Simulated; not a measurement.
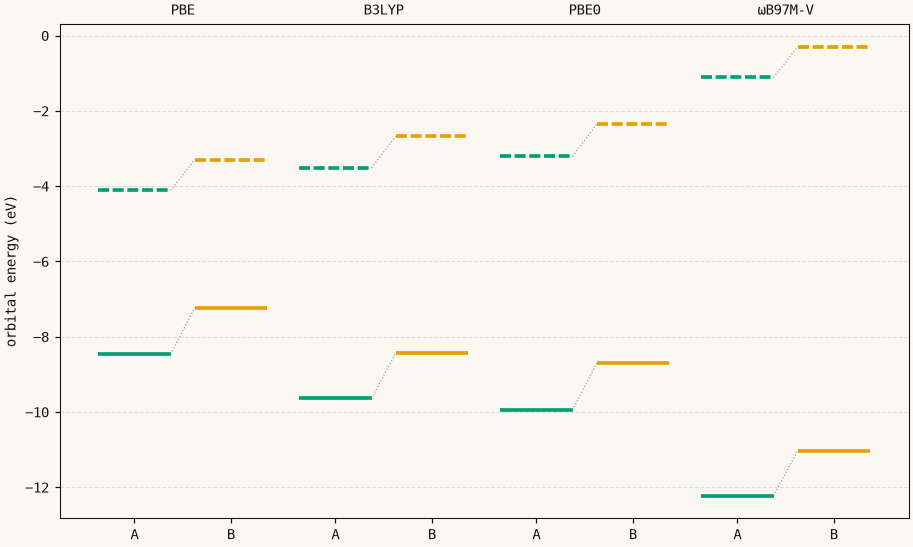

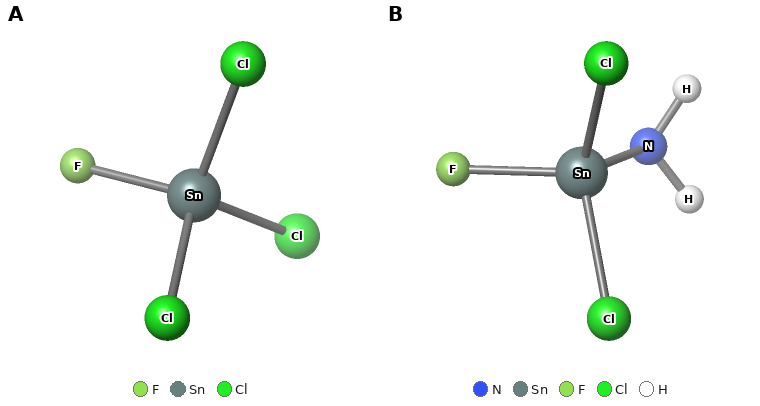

One change: A, SnCl₃F (SMILES [F][Sn]([Cl])([Cl])[Cl]), becomes B, SnNH₂Cl₂F (SMILES [NH2][Sn]([F])([Cl])[Cl]). Cl on Sn is replaced by NH₂. HOMO (solid) and LUMO (dashed) computed in def2-TZVPP at PBE0-D4/def2-TZVP geometries, both minima by their frequencies, gas phase.

What does the change do to HOMO and LUMO?

Answer. PBE: the HOMO rises by 1.23 eV, the LUMO rises by 0.82 eV, and the separation goes from 4.35 to 3.94 eV. B3LYP: the HOMO rises by 1.20 eV, the LUMO rises by 0.83 eV, and the separation goes from 6.13 to 5.76 eV. PBE0: the HOMO rises by 1.24 eV, the LUMO rises by 0.85 eV, and the separation goes from 6.74 to 6.35 eV. ωB97M-V: the HOMO rises by 1.19 eV, the LUMO rises by 0.81 eV, and the separation goes from 11.11 to 10.73 eV.

Do the functionals agree on the effect?

Answer. They agree on the direction for both levels; the HOMO shift lies between 1.19 and 1.24 eV and the LUMO shift between 0.81 and 0.85 eV, while the separations themselves differ by up to 6.8 eV between functionals.

Known limits of this run: core potentials past krypton; spin-orbit coupling is left out, and with Sn it can shift these values.
